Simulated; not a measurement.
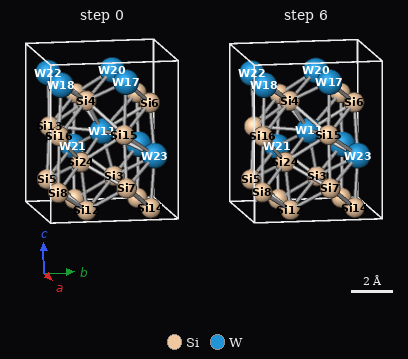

The structure of a crystal of Si₂W (a generated structure, set up in P1) (coarse preliminary run) before (left) and after (right) a relaxation, at one scale.

The picture is a ball-and-stick view of the cell of the calculation (origin shifted), seen slightly off an axis.

Case: Si and W exchanged on 1 pairs of sites drawn at random in a supercell of the crystal, relaxed further on a centred mesh.

The calculation used an electronic-structure code, DFT r2SCAN, scalar-relativistic, plane waves, PAW. (plane-wave cutoff 500 eV; k-point mesh 3 × 3 × 3; occupations gaussian; smearing width 0.1 eV; no spin polarisation; cell and atoms relaxed; force threshold 0.04 eV/Å; at most 25 steps)

### What changed between the two?

The largest move relative to the cell is that of a W atom, 0.16 Å along [2 3 1]. Largest moves by element: W 0.16 Å, Si 0.07 Å. The volume changes by −0.3 %, with a 6.462 → 6.449 Å (−0.2 %), b 6.442 → 6.449 Å (+0.1 %), c 7.932 → 7.918 Å (−0.2 %), α 90.0° → 90.1°, β 90.1° → 89.9°. Some distances before and after: W–W 2.934 → 2.776 Å, Si–W 2.917 → 2.786 Å, W–W 2.677 → 2.777 Å, Si–W 2.817 → 2.719 Å. The space group (tolerance 0.01 Å) goes from P1 (No. 1) to Cm (No. 8). The energy falls by 76.2 meV per cell of the calculation in 5 accepted moves (6 points after the start). Largest force component: 0.49 eV/Å at the start, 0.011 eV/Å at the end. The pressure goes from 0.15 to 0.00 GPa. At 1 point the geometry stayed and the basis and grid were re-selected for the new cell (energy shift of 0.2 meV per cell of the calculation at most each time).

Run time: the r2SCAN cell relaxation behind this (24 atoms in its input) took 1.9 min (wall time) on 4 threads of Intel Xeon 6975P-C (Granite Rapids), with a peak memory of 1.9 GiB. The command was `dft run input.yaml --threads 4 --pin off --max-ram 9216MiB --backend cpu --events-out ev --progress --plain --runs-dir out`. The host was shared with other jobs. The program was a development build.
